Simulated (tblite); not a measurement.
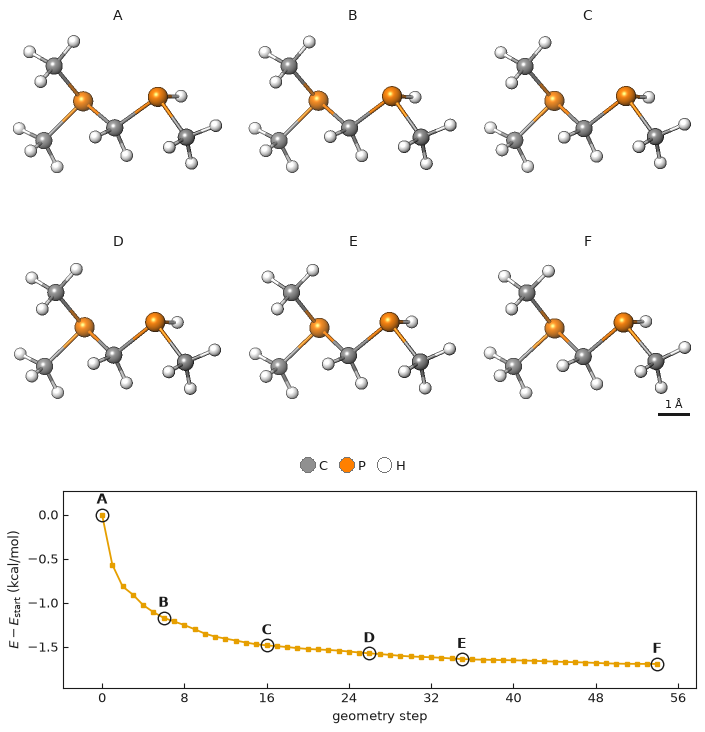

Frames of a relaxation of C4H12P2, marked on the history of the run. A ball-and-stick model, seen at a tilt.

Computed with tblite 0.8.0, GFN2-xTB geometry optimisation, gas phase. 

### What happens along the run?

Over 54 geometry steps the energy falls by 1.69 kcal/mol. An H atom moves most after the best rigid fit: 0.21 Å. By element the largest moves are H 0.21 Å, P 0.15 Å, C 0.11 Å. Near-neighbour distances that change, for instance: C–P 1.873 → 1.861 Å, C–H 1.100 → 1.090 Å, C–P 1.842 → 1.852 Å. Bond angles that change, for instance: P–C–P 113.7° → 108.1°, C–P–H 98.0° → 94.6°, C–P–H 98.4° → 95.7°. From step 0 to 6: an H atom moves most (0.05 Å), energy −1.17 kcal/mol. From step 6 to 16: H atoms move most (0.05 Å), energy −0.31 kcal/mol. From step 16 to 26: an H atom moves most (0.06 Å), energy −0.09 kcal/mol. From step 26 to 35: an H atom moves most (0.06 Å), energy −0.07 kcal/mol. From step 35 to 54: H atoms move most (0.06 Å), energy −0.06 kcal/mol.

| step | E − E(0), kcal/mol |
| --- | --- |
| 0 | 0.00 |
| 1 | -0.57 |
| 2 | -0.81 |
| 3 | -0.91 |
| 4 | -1.03 |
| 5 | -1.11 |
| 6 | -1.17 |
| 7 | -1.21 |
| 8 | -1.25 |
| 9 | -1.30 |
| 10 | -1.35 |
| 12 | -1.41 |
| 15 | -1.47 |
| 17 | -1.49 |
| 19 | -1.51 |
| 22 | -1.54 |
| 24 | -1.55 |
| 26 | -1.57 |
| 29 | -1.60 |
| 31 | -1.61 |
| 33 | -1.62 |
| 35 | -1.64 |
| 38 | -1.65 |
| 40 | -1.65 |
| 42 | -1.66 |
| 45 | -1.67 |
| 47 | -1.68 |
| 49 | -1.69 |
| 52 | -1.69 |
| 54 | -1.69 |
